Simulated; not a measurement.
# Cl₂H₃NOSi: what the fields show

```xyz
8

Si   -0.4668    0.1710    0.0881
N     1.2166    0.0210    0.1766
O    -1.0687   -0.6515   -1.1769
H    -0.8064   -1.5725   -1.2431
Cl   -1.1644    2.0665   -0.1899
Cl   -1.1803   -0.5110    1.8767
H     1.6814    0.1450    1.0614
H     1.7888    0.3315   -0.5930
```

The reactant side of a reaction path; geometry: PBE0-D4/def2-TZVP.

Method: RKS PBE0-D4/def2-TZVPP.

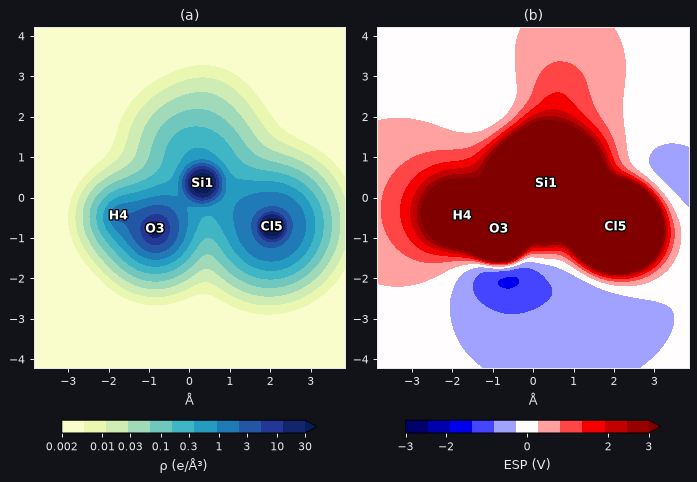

Figure 1. (a) total electron density; (b) electrostatic potential on the plane of atoms Si1, O3 and H4.

Q: Interpret the plot.

A: The plane passes through Si, O, H and Cl nuclei.
Si–O (1.62 Å): ρ is about 1.3 e/Å³ halfway.
Si–Cl (2.04 Å): ρ is about 0.95 e/Å³ halfway.
O–H (0.96 Å): the density is about 3.8 e/Å³ at the midpoint.
In this plane, outside the dense part of the molecule, the potential is most negative (−1.5 V) near O3.

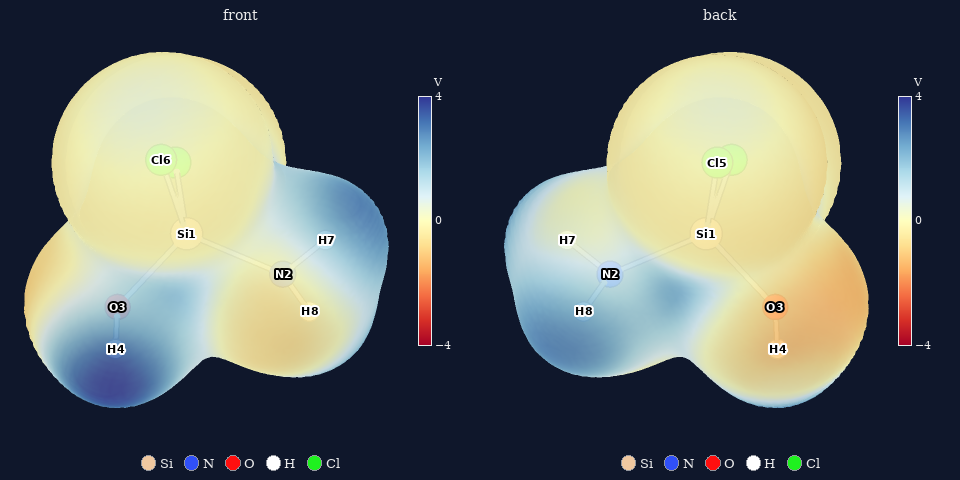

Figure 2. The electrostatic potential painted on the density surface at 0.004 e/bohr³, seen from the front and from behind; red is negative and blue positive.

Q: Where is the surface potential most negative and most positive?

A: The most negative region (about −1.4 V) lies over O3, the most positive (about +3.7 V) over H4. Cl5 shows a σ-hole: about +0.3 V at the tip opposite its bond, against about −0.4 V on its flanks. Cl6 shows a σ-hole: about +0.4 V at the tip opposite its bond, against about −0.2 V on its flanks. O3 is a likely acceptor of a hydrogen bond.

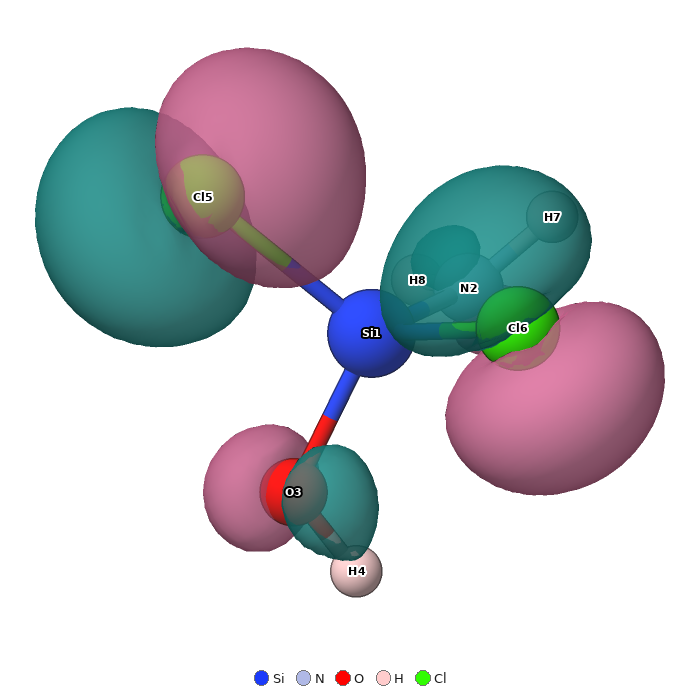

Figure 3. The HOMO−1 at ±0.1 Å⁻³ᐟ² (teal and pink are the two phases), seen at an oblique angle.

Q: Describe this orbital and give its energy.

A: It lies mainly on Cl5 (about 50 %) and Cl6 (about 35 %); largely a combination of lone pairs on Cl5 and Cl6. Its energy is −9.04 eV.

Time and hardware: the PBE0-D4/def2-TZVPP run behind this (8 atoms in its input) took 2.8 s on 4 threads of virtual AMD Turin. Launch command: `dft run in.yaml --threads 4 --pin off --events-out ev --progress --plain --max-ram 9574MiB`. The host was shared with other jobs. The program was a development build.
